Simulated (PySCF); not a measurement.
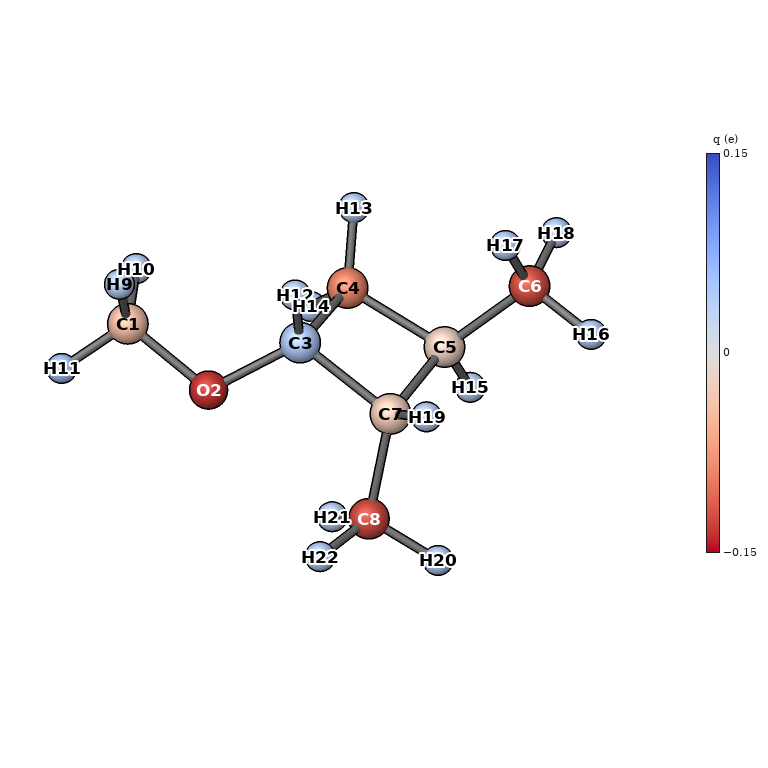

Atoms are coloured by their Hirshfeld charges. The geometry was computed by an optimisation with GFN2-xTB. No frequency run is at hand to confirm it as a minimum. Properties computed with PBE0/pcSseg-1, gas phase (PySCF 2.14.0).

Which atom carries the highest charge (most positive or least negative)?

H11 (0.05 e).

And the lowest?

O2 (−0.13 e).

List the Hirshfeld charges.

| atom | value (e) |
| --- | --- |
| C1 | −0.04 |
| O2 | −0.13 |
| C3 | 0.04 |
| C4 | −0.09 |
| C5 | −0.02 |
| C6 | −0.12 |
| C7 | −0.03 |
| C8 | −0.12 |
| H9 | 0.03 |
| H10 | 0.04 |
| H11 | 0.05 |
| H12 | 0.03 |
| H13 | 0.03 |
| H14 | 0.04 |
| H15 | 0.03 |
| H16 | 0.04 |
| H17 | 0.04 |
| H18 | 0.04 |
| H19 | 0.03 |
| H20 | 0.04 |
| H21 | 0.04 |
| H22 | 0.04 |

The PBE0/pcSseg-1 NMR shielding run behind this (22 atoms in its input) took 36 s of wall time on one thread (processor not recorded).
